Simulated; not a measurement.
**Hg2Pt: one candidate structure**

Where does Hg2Pt go from the start given, MoSi2 (C11b) type (I4/mmm, No. 139)?

Computed with an electronic-structure code (DFT PBE, scalar-relativistic, plane waves, PAW, unless a step's input says otherwise).

## Step 1: The structure to begin with

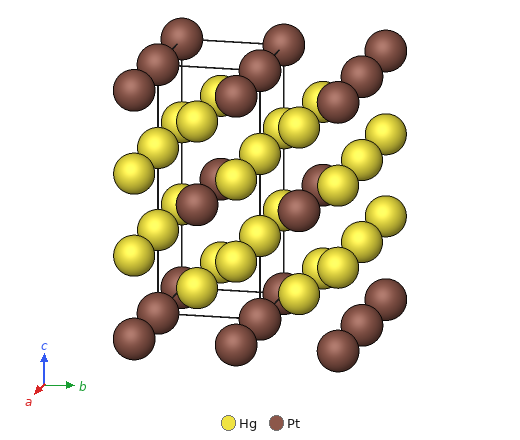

Start, viewed slightly off an axis; mercury yellow, platinum brown. 2×2×1 cells are drawn. Atoms on the faces are drawn again on the opposite ones. The cell drawn here is the conventional one.

Structure file:

```xyz
3
Lattice="-1.8577 1.8577 4.5572 1.8577 -1.8577 4.5572 1.8577 1.8577 -4.5572" Properties=species:S:1:pos:R:3 pbc="T T T"
Hg    0.0000    0.0000    6.0611
Hg    0.0000    0.0000    3.0533
Pt    0.0000    0.0000    0.0000
```

## Step 2: Quick check of gap, pressure and forces

input.yaml reads:

```yaml
crystal:
  lattice:
    - [-1.8577276481, 1.8577276481, 4.5572381367]
    - [1.8577276481, -1.8577276481, 4.5572381367]
    - [1.8577276481, 1.8577276481, -4.5572381367]
  atoms:
    - { symbol: Hg, position: [0.665, 0.665, 0.0] }
    - { symbol: Hg, position: [0.335, 0.335, 0.0] }
    - { symbol: Pt, position: [0.0, 0.0, 0.0] }
basis:
  ecutwfc: 420
kpoints:
  mp_grid: { grid: [6, 6, 6] }
hamiltonian:
  xc: pbe
scf:
  occupations: { method: gaussian, width: 0.1 }
  lower_state_search: "off"
output:
  forces: true
  stress: true
  eigenvalues: true
```

Run with:

```
> dft run input.yaml --threads 1 --pin off --max-ram 2560MiB --backend cpu --events-out ev --progress --plain --runs-dir out
```

Standard output, cut to the lines that bear on the results:

```text
Warning: RAYON_NUM_THREADS=1 ignored (pool sized by the plan → 1); use --threads N
[...]
Pseudopotentials: kind: paw
Pseudopotential: Hg, paw, valence charge 20, recommended cutoff 420 eV (normal), Hg.paw
Pseudopotential: Pt, paw, valence charge 18, recommended cutoff 420 eV (normal), Pt.paw
Functional definition: PBE
[...]
Crystal: 3 atoms, lattice volume = 62.911 Å³
Basis set: ecut = 420 eV, 1259 PW (Γ), FFT grids on a1+a3, a2+a3, a3, exchange–correlation on 50×50×72 points (8 copies of the dense FFT grid, shifted against one another)
Bands: 35, of which v1, the nominal top of the filled ones, is band 29 counted from 1 (28 counted from 0)
Symmetry: 16 space group operations
[...]
SCF iter   6: F=-40149.341381 eV  HF=-40149.341380 eV  |F-HF|=2.93e-9  |Δ(HF+E_count)|=   1.36e-9  Δρ=5.04e-6  dr2=1.10e-8  ethr=1.72e-10  ⟨swp⟩=5.5  Hψ=3769  notcnv=0
[...]
SCF converged after 6 iterations
Free energy (F): -40149.341381 eV
[...]
E sigma→0 (E₀):  -40149.338662 eV
Entropy (-TS):   -0.005437 eV (-1.812 meV/atom)
Fermi energy:    16.524797 eV
[...]
--- Forces (eV/Å), atoms counted from 1 ---
  atom   1  Hg     0.00000000    -0.00000000    -0.25040759
  atom   2  Hg     0.00000000    -0.00000000     0.25040759
  atom   3  Pt     0.00000000     0.00000000     0.00000000
[...]
--- Stress (GPa, compression-positive) ---
       -4.317500      -0.000000       0.000000
       -0.000000      -4.317500       0.000000
        0.000000      -0.000000      -6.829342
  P = ⅓ Tr σ = -5.1548 GPa (-51.548 kbar)
--- Band table (eV; the first three rows and the last of 30) ---
[...]
```

It took 2.6 s on 1 thread of Arm Neoverse V1, shared host; peak memory 0.33 GiB.

From the probe: pressure -5.2 GPa, largest force 0.25 eV/Å, gap on this mesh none (metal). With stress or forces this large, a rough relaxation on a coarse mesh goes ahead of the careful one.

(Part 1 of 3 ends here.)
